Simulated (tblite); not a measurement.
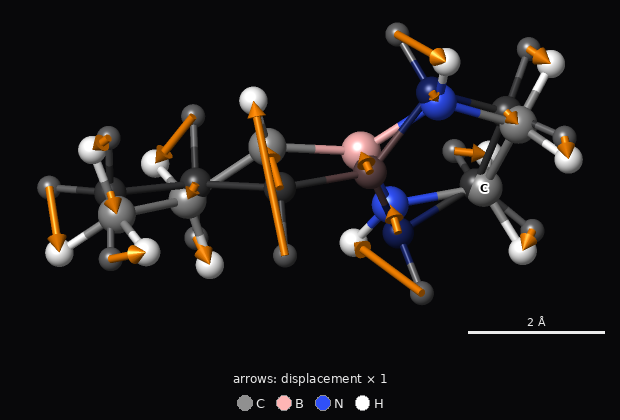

A relaxation of C5H12BN2 (multiplicity 2). The starting structure is drawn faded, the final one solid; orange arrows show the displacements, at their true length. The two geometries are superimposed by the best rigid fit.

The picture is a ball-and-stick view, seen from a free direction.

Theory: tblite 0.8.0, GFN2-xTB geometry optimisation, gas phase. 

Question: Which element moves most?

Answer: Hydrogen: up to 2.34 Å, against 0.80 Å for carbon.

Question: What did the optimiser do to the structure, and how much energy did it gain?

Answer: The atom that moves furthest after the best rigid fit is an H atom (2.34 Å). Largest moves by element: H 2.34 Å, C 0.80 Å, N 0.48 Å, B 0.40 Å. Near-neighbour distances that change, for instance: B–N 1.513 → 1.420 Å, B–C 1.603 → 1.512 Å, H–N 1.058 → 1.003 Å, C–C 1.520 → 1.487 Å. Bond angles that change, for instance: B–N–H 106.1° → 129.5°, B–N–H 106.8° → 129.5°, C–C–B 111.3° → 125.2°. Over 175 geometry steps the energy falls by 43.2 kcal/mol.

Timing: the GFN2-xTB geometry optimisation behind this (20 atoms in its input) needed 1.3 s of wall time on one thread of Intel Xeon at 2.6 GHz, with a peak memory of 0.18 GiB. The host was shared, so the time is rough.
